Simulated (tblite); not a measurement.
**Geometry relaxation, with input and output: C6H6FO (part 1 of 2)**

- system: C6H6FO, multiplicity 2, SMILES [CH2]c1ccc(CF)o1
- method: GFN2-xTB geometry optimisation, gas phase (tblite 0.8.0)

It belongs to a series of runs on one base structure; here: X = H replaced by CH2F.

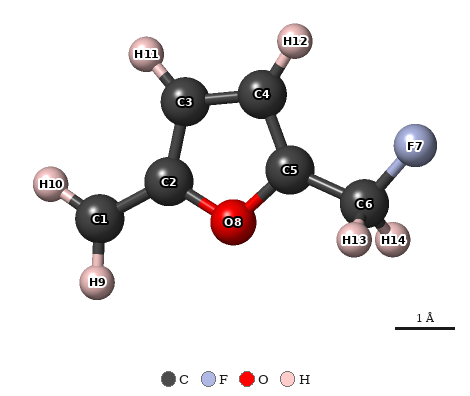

Fig. 1: The input geometry (ball-and-stick view, seen at a tilt; atoms are numbered from 1 in the order of the input).

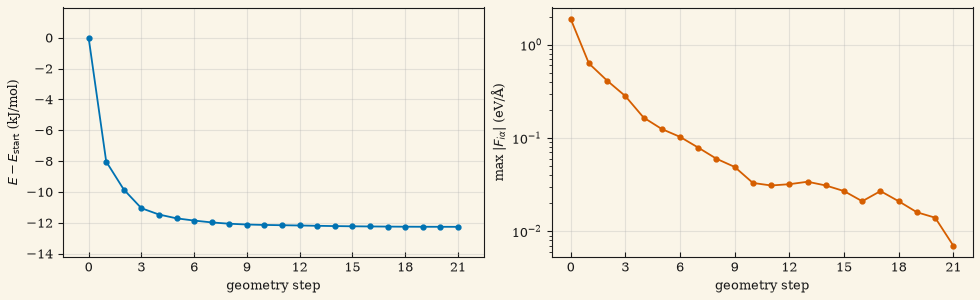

Fig. 2: Progress of the relaxation, step by step (steps are counted from 0).

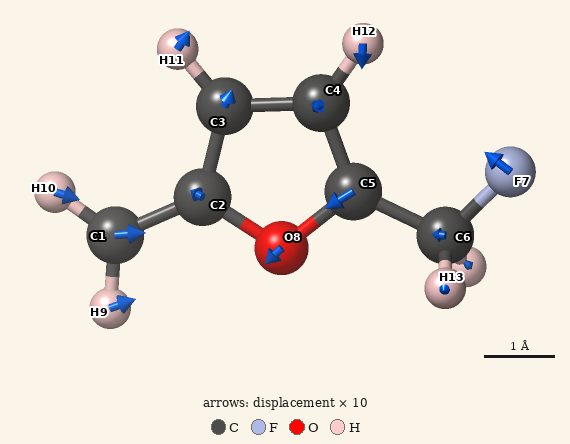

Fig. 3: The starting structure with the displacements as blue arrows, magnified 10 times (ball-and-stick view, seen at a tilt). The two geometries are laid on each other by the best rigid fit. The largest moves after the best rigid fit, 0.049 Å, are those of C5 and F7. Largest moves by element: C 0.049 Å, F 0.048 Å, H 0.041 Å, O 0.035 Å. Among the contacts that change: C1–C2 1.420 → 1.362 Å, C3–C4 1.422 → 1.394 Å, C2–C3 1.387 → 1.413 Å, C6–H13 1.082 → 1.098 Å. Among the angles that change: C1–C2–O8 123.1° → 120.7°, C4–C5–C6 134.0° → 131.5°, C1–C2–C3 128.7° → 131.0°. The energy falls by 12.3 kJ/mol in 21 geometry steps. The largest force component goes from 1.9 to 0.007 eV/Å. (Atoms are counted from 1 in the order of the input.)

The input that produced these results follows, with the program's output.

**The input**
```
{"job": {"kind": "relax", "xc": "GFN2-xTB", "basis": "xTB"}, "charge": 0, "multiplicity": 2}
C      2.468200    -0.506500    -0.955800
C      1.253000    -0.068800    -0.364800
C      1.040300     1.003400     0.488800
C     -0.344600     1.021600     0.810000
C     -0.899500    -0.064100     0.174500
C     -2.272300    -0.614900     0.089200
F     -3.135400     0.129000     0.834000
O      0.066800    -0.715800    -0.536500
H      2.460700    -1.382900    -1.590500
H      3.382300     0.029000    -0.783000
H      1.778400     1.709000     0.817200
H     -0.874400     1.710300     1.454900
H     -2.635100    -0.609700    -0.929900
H     -2.289000    -1.640000     0.469700
```

The first line tells a small driver script what to run in tblite; the rest is the geometry in Å.

Launch command:
```bash
OMP_NUM_THREADS=1 python <driver script> task.json out
```

**The program's output**
```
step      E/eV     max force
  0    -670.34929    2.060
  1    -670.43251    0.885
  2    -670.45130    0.436
  3    -670.46382    0.298
  4    -670.46807    0.196
  5    -670.47064    0.144
  6    -670.47213    0.119
  7    -670.47338    0.086
  8    -670.47425    0.068
  9    -670.47479    0.054
 10    -670.47507    0.045
 11    -670.47526    0.044
 12    -670.47544    0.043
 13    -670.47565    0.043
 14    -670.47584    0.038
 15    -670.47598    0.034
 16    -670.47609    0.027
 17    -670.47618    0.028
 18    -670.47626    0.022
 19    -670.47630    0.017
 20    -670.47632    0.014
 21    -670.47634    0.009
```

**Trajectory as extended XYZ (Å, eV, eV/Å), 22 frames, from step=0 to step=21**
```
14
Properties=species:S:1:pos:R:3:forces:R:3 step=0 energy=-670.34929
C     2.4682   -0.5065   -0.9558   -1.8990   0.1740   0.5240
C     1.2530   -0.0688   -0.3648    1.7960  -0.7180  -0.7100
C     1.0403    1.0034    0.4888   -0.8520   0.8700   0.6220
C    -0.3446    1.0216    0.8100    0.4460  -0.0760   0.0710
C    -0.8995   -0.0641    0.1745    1.0360   0.2570  -0.2420
C    -2.2723   -0.6149    0.0892    0.1700  -0.0240   0.3110
F    -3.1354    0.1290    0.8340   -0.1570   0.0820   0.1520
O     0.0668   -0.7158   -0.5365   -0.3420  -0.4290  -0.2770
H     2.4607   -1.3829   -1.5905    0.0590   0.2930   0.1960
H     3.3823    0.0290   -0.7830   -0.1870  -0.0420   0.0090
H     1.7784    1.7090    0.8172   -0.0600  -0.0480  -0.0110
H    -0.8744    1.7103    1.4549    0.2470  -0.2050  -0.2490
H    -2.6351   -0.6097   -0.9299   -0.1670   0.0150  -0.4980
H    -2.2890   -1.6400    0.4697   -0.0880  -0.1480   0.1010
14
Properties=species:S:1:pos:R:3:forces:R:3 step=1 energy=-670.43251
C     2.4411   -0.5040   -0.9483    0.2270  -0.0970  -0.1490
C     1.2787   -0.0790   -0.3750   -0.5830   0.3490   0.5670
C     1.0281    1.0158    0.4977    0.0100   0.0220  -0.1430
C    -0.3382    1.0206    0.8110    0.2560   0.1690   0.2220
C    -0.8847   -0.0605    0.1711    0.1950  -0.2120  -0.3120
C    -2.2699   -0.6152    0.0936    0.2360   0.1310   0.0040
F    -3.1376    0.1302    0.8362   -0.0340   0.0220   0.0920
O     0.0619   -0.7220   -0.5404    0.2720  -0.2550  -0.2880
H     2.4615   -1.3787   -1.5877   -0.0300   0.2820   0.2080
H     3.3796    0.0284   -0.7828   -0.6320  -0.2560  -0.0420
H     1.7775    1.7083    0.8170   -0.0200   0.0780   0.0660
H    -0.8709    1.7073    1.4514    0.1790  -0.1590  -0.1900
H    -2.6375   -0.6095   -0.9370   -0.0220   0.0160  -0.1290
H    -2.2902   -1.6421    0.4711   -0.0560  -0.0890   0.0950
14
Properties=species:S:1:pos:R:3:forces:R:3 step=2 energy=-670.45130
C     2.4403   -0.5049   -0.9492   -0.1450   0.0760   0.0730
C     1.2746   -0.0759   -0.3690   -0.2040   0.0590   0.2160
C     1.0266    1.0178    0.4970    0.1390   0.1070  -0.0620
C    -0.3340    1.0226    0.8140    0.0840  -0.1850  -0.0390
C    -0.8802   -0.0627    0.1666    0.1480  -0.0400  -0.1460
C    -2.2665   -0.6136    0.0943    0.1100   0.0480  -0.0630
F    -3.1384    0.1306    0.8377    0.0550  -0.0070   0.0420
O     0.0648   -0.7261   -0.5447    0.2320  -0.0720  -0.1350
H     2.4612   -1.3745   -1.5847   -0.0530   0.1180   0.0950
H     3.3711    0.0250   -0.7834   -0.4130  -0.1380  -0.0080
H     1.7772    1.7092    0.8179   -0.0210   0.0640   0.0530
H    -0.8681    1.7049    1.4484    0.0870  -0.0490  -0.0790
H    -2.6381   -0.6092   -0.9397    0.0210   0.0180  -0.0080
H    -2.2911   -1.6435    0.4726   -0.0410   0.0000   0.0600
14
Properties=species:S:1:pos:R:3:forces:R:3 step=3 energy=-670.46382
C     2.4335   -0.5032   -0.9470   -0.2820   0.0360   0.0910
C     1.2704   -0.0742   -0.3620    0.0630  -0.0680  -0.0260
C     1.0280    1.0227    0.4962    0.0940   0.0240  -0.0290
C    -0.3294    1.0188    0.8145   -0.0150  -0.1660  -0.0770
C    -0.8729   -0.0643    0.1605   -0.0420  -0.0810  -0.0810
C    -2.2620   -0.6117    0.0935    0.0160  -0.0390  -0.0650
F    -3.1376    0.1308    0.8396    0.1540  -0.0280  -0.0190
O     0.0713   -0.7304   -0.5504    0.0910   0.0800   0.0260
H     2.4599   -1.3692   -1.5806   -0.0970   0.0020   0.0220
H     3.3566    0.0199   -0.7838   -0.1110   0.0430   0.0530
H     1.7764    1.7111    0.8195    0.0470   0.1120   0.0670
H    -0.8643    1.7022    1.4447    0.0410  -0.0350  -0.0470
H    -2.6381   -0.6086   -0.9418    0.0530   0.0210   0.0730
H    -2.2927   -1.6444    0.4749   -0.0100   0.0990   0.0100
14
Properties=species:S:1:pos:R:3:forces:R:3 step=4 energy=-670.46807
C     2.4265   -0.5025   -0.9451   -0.0910  -0.0070   0.0230
C     1.2693   -0.0740   -0.3591    0.0470  -0.0430  -0.0500
C     1.0297    1.0247    0.4952    0.0440   0.0320   0.0330
C    -0.3273    1.0155    0.8141   -0.0330  -0.1590  -0.1100
C    -0.8707   -0.0670    0.1563   -0.0310   0.0000   0.0040
C    -2.2596   -0.6115    0.0923   -0.0220  -0.0650  -0.0470
F    -3.1347    0.1304    0.8401    0.1660  -0.0110  -0.0250
O     0.0754   -0.7311   -0.5524   -0.0120   0.0540   0.0410
H     2.4577   -1.3667   -1.5784   -0.1200  -0.0480  -0.0090
H     3.3487    0.0186   -0.7830   -0.0370   0.0860   0.0670
H     1.7770    1.7140    0.8214    0.0310   0.0870   0.0500
H    -0.8618    1.7002    1.4421    0.0140  -0.0280  -0.0290
H    -2.6373   -0.6080   -0.9417    0.0420   0.0160   0.0530
H    -2.2935   -1.6432    0.4760    0.0020   0.0850  -0.0020
14
Properties=species:S:1:pos:R:3:forces:R:3 step=5 energy=-670.47064
C     2.4219   -0.5025   -0.9441    0.0240  -0.0240  -0.0120
C     1.2684   -0.0740   -0.3574    0.0480   0.0010  -0.0430
C     1.0314    1.0266    0.4952    0.0060  -0.0010   0.0410
C    -0.3265    1.0109    0.8121   -0.0310   0.0110  -0.0110
C    -0.8698   -0.0686    0.1536   -0.0420  -0.0290   0.0030
C    -2.2584   -0.6125    0.0908    0.0080  -0.0300  -0.0150
F    -3.1298    0.1301    0.8401    0.1250   0.0240  -0.0040
O     0.0776   -0.7310   -0.5533   -0.0590   0.0040   0.0200
H     2.4539   -1.3659   -1.5770   -0.1200  -0.0740  -0.0270
H     3.3426    0.0192   -0.7813    0.0040   0.0950   0.0640
H     1.7779    1.7174    0.8236   -0.0030   0.0520   0.0320
H    -0.8599    1.6983    1.4398    0.0130  -0.0550  -0.0450
H    -2.6360   -0.6074   -0.9409    0.0170   0.0070  -0.0070
H    -2.2939   -1.6410    0.4767    0.0090   0.0180   0.0030
14
Properties=species:S:1:pos:R:3:forces:R:3 step=6 energy=-670.47213
C     2.4200   -0.5030   -0.9438    0.0920  -0.0390  -0.0410
C     1.2687   -0.0739   -0.3572   -0.0060   0.0330  -0.0080
C     1.0326    1.0274    0.4958   -0.0390  -0.0210   0.0360
C    -0.3266    1.0088    0.8109    0.0180   0.0250  -0.0170
C    -0.8702   -0.0702    0.1521    0.0190   0.0140   0.0250
C    -2.2575   -0.6135    0.0896    0.0170  -0.0060   0.0000
F    -3.1249    0.1304    0.8400    0.0760   0.0530   0.0200
O     0.0779   -0.7308   -0.5534   -0.0360  -0.0290  -0.0090
H     2.4496   -1.3669   -1.5768   -0.1030  -0.0560  -0.0180
H     3.3393    0.0213   -0.7792    0.0060   0.0710   0.0470
H     1.7783    1.7202    0.8254   -0.0330   0.0190   0.0170
H    -0.8586    1.6961    1.4376   -0.0190  -0.0270  -0.0150
H    -2.6351   -0.6069   -0.9405   -0.0030  -0.0010  -0.0460
H    -2.2940   -1.6395    0.4772    0.0100  -0.0360   0.0090
14
Properties=species:S:1:pos:R:3:forces:R:3 step=7 energy=-670.47338
C     2.4197   -0.5040   -0.9442    0.0710  -0.0160  -0.0230
C     1.2689   -0.0733   -0.3573   -0.0090   0.0200  -0.0040
C     1.0329    1.0275    0.4970   -0.0010  -0.0220   0.0110
C    -0.3264    1.0071    0.8092    0.0050   0.0790   0.0330
C    -0.8702   -0.0712    0.1515    0.0380  -0.0090   0.0010
C    -2.2565   -0.6145    0.0885    0.0280   0.0180   0.0110
F    -3.1191    0.1317    0.8403    0.0270   0.0690   0.0350
O     0.0776   -0.7310   -0.5535    0.0130  -0.0330  -0.0260
H     2.4438   -1.3689   -1.5770   -0.0710  -0.0300  -0.0060
H     3.3368    0.0246   -0.7764    0.0030   0.0300   0.0190
H     1.7779    1.7231    0.8272   -0.0690  -0.0200  -0.0010
H    -0.8581    1.6940    1.4357   -0.0340  -0.0130  -0.0010
H    -2.6342   -0.6065   -0.9410   -0.0120  -0.0070  -0.0560
H    -2.2939   -1.6390    0.4778    0.0090  -0.0640   0.0080
14
Properties=species:S:1:pos:R:3:forces:R:3 step=8 energy=-670.47425
C     2.4204   -0.5049   -0.9446    0.0310  -0.0040  -0.0090
C     1.2693   -0.0729   -0.3579   -0.0070   0.0120   0.0070
C     1.0334    1.0273    0.4981   -0.0250  -0.0390  -0.0150
C    -0.3264    1.0071    0.8085    0.0270   0.0310   0.0070
C    -0.8696   -0.0721    0.1511    0.0530   0.0050   0.0000
C    -2.2554   -0.6150    0.0878    0.0160   0.0160   0.0100
F    -3.1143    0.1339    0.8412    0.0080   0.0600   0.0300
O     0.0777   -0.7315   -0.5539    0.0490  -0.0180  -0.0260
H     2.4384   -1.3710   -1.5773   -0.0360   0.0040   0.0100
H     3.3352    0.0276   -0.7741    0.0010  -0.0070  -0.0060
H     1.7764    1.7247    0.8285   -0.0590  -0.0230  -0.0020
H    -0.8584    1.6923    1.4344   -0.0550   0.0190   0.0260
H    -2.6338   -0.6063   -0.9423   -0.0090  -0.0080  -0.0300
H    -2.2936   -1.6396    0.4783    0.0060  -0.0480  -0.0020
14
Properties=species:S:1:pos:R:3:forces:R:3 step=9 energy=-670.47479
C     2.4211   -0.5055   -0.9449   -0.0040   0.0110   0.0070
C     1.2698   -0.0726   -0.3583    0.0070  -0.0100   0.0000
C     1.0331    1.0265    0.4985    0.0090  -0.0100  -0.0180
C    -0.3259    1.0075    0.8080   -0.0130   0.0100   0.0130
C    -0.8683   -0.0725    0.1509    0.0270  -0.0110  -0.0130
C    -2.2545   -0.6152    0.0876    0.0090   0.0100   0.0080
F    -3.1109    0.1364    0.8422    0.0120   0.0380   0.0130
O     0.0786   -0.7320   -0.5546    0.0490   0.0000  -0.0140
H     2.4341   -1.3723   -1.5773   -0.0110   0.0210   0.0160
H     3.3344    0.0294   -0.7727    0.0050  -0.0300  -0.0230
H     1.7744    1.7254    0.8294   -0.0480  -0.0250  -0.0040
H    -0.8597    1.6916    1.4341   -0.0450   0.0150   0.0200
H    -2.6336   -0.6064   -0.9435    0.0000  -0.0060   0.0080
H    -2.2933   -1.6407    0.4785    0.0030  -0.0120  -0.0120
```

Cost: the GFN2-xTB geometry optimisation behind this (14 atoms in its input) took 0.1 s of wall time on one thread of AMD EPYC 9B14, with a peak memory of 0.18 GiB. The host was shared with other jobs.
